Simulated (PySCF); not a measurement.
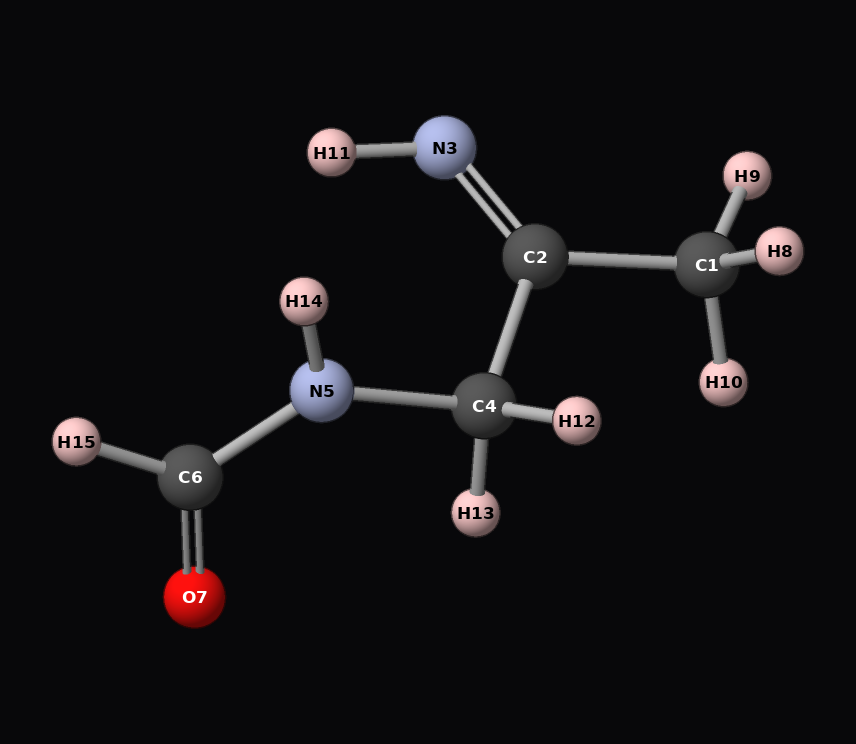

The questions are on isotropic NMR shieldings of the H atoms. Geometry: a frame of a GFN2-xTB molecular-dynamics simulation, not a minimum. Method: GIAO PBE0/pcSseg-1 NMR shielding, non-relativistic, gas phase (PySCF 2.14.0).

Give the isotropic NMR shieldings of the H atoms atom by atom.

| atom | σ (ppm) |
| --- | --- |
| H8 | 30.56 |
| H9 | 29.17 |
| H10 | 29.71 |
| H11 | 20.67 |
| H12 | 28.50 |
| H13 | 27.73 |
| H14 | 28.00 |
| H15 | 22.80 |

The PBE0/pcSseg-1 NMR shielding run behind this (15 atoms in its input) took 15 s of wall time on one thread of Arm Neoverse V1, with a peak memory of 0.79 GiB. The host was shared with other jobs.
